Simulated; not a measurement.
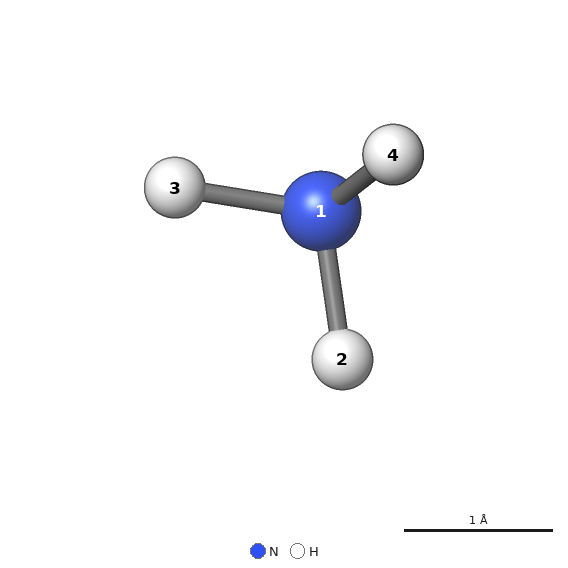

Computed geometry: PBE0-D4/def2-TZVP optimisation.

Which atoms are bonded, and how long are the bonds?

```tsv
bond	length (Å)
N1–H2	1.013
N1–H3	1.013
N1–H4	1.013
```

Timing: a run of the PBE0-D4/def2-TZVP relaxation behind this (4 atoms in its input) took 0.95 s of wall time on 4 threads of Arm Neoverse V1. The host was shared, and the program was a development build.
